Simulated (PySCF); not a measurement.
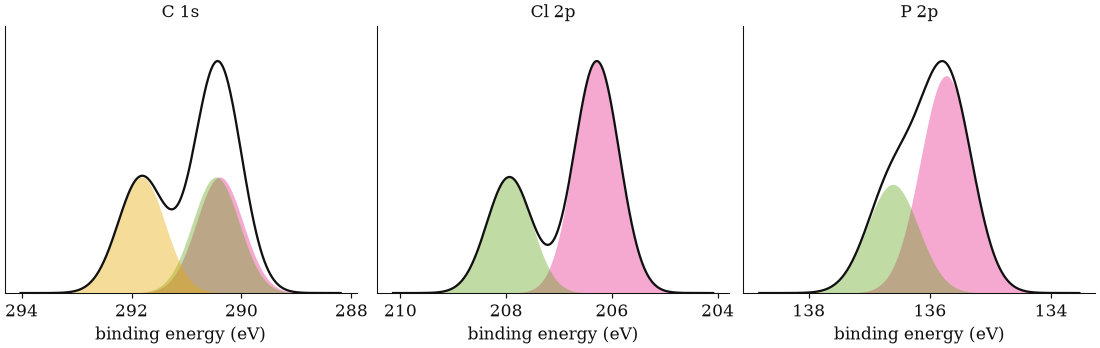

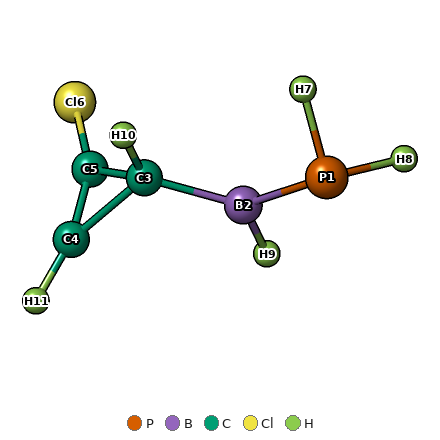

Simulated XPS of C₃H₅BClP, SMILES PB[C@@H]1C=C1Cl. Vertical core-electron binding energies by ΔSCF (PBE0, pcX-2 on the ionised atom, pcseg-1 elsewhere, spin-free X2C; PySCF, at a PBE0-D3(BJ)/def2-SVP geometry (no frequency check)), gas phase, against the vacuum level. One atom of each kind was ionised; within a panel, areas follow the number of like atoms and 2j + 1 (2p levels are split by first-order spin-orbit coupling, an approximation), each panel is scaled alone, Gaussians of 1.0 eV full width. Only the regions named are shown. Lines closer than the width merge in the curve.

**Assign the components.**

```tsv
level	atoms	binding energy (eV)
C 1s	C5	291.8
C 1s	C4	290.5
C 1s	C3	290.4
Cl 2p1/2	Cl6	207.9
Cl 2p3/2	Cl6	206.3
P 2p1/2	P1	136.6
P 2p3/2	P1	135.7
```

**How large is the chemical shift across the C 1s region?**

1.4 eV, from C3 at 290.4 eV to C5 at 291.8 eV.

Note: one conformer of a flexible molecule.

Timing: the PySCF run behind this (11 atoms in its input) needed 67 s on one thread of Arm Neoverse V1, with a peak memory of 0.67 GiB. The host was shared with other jobs.
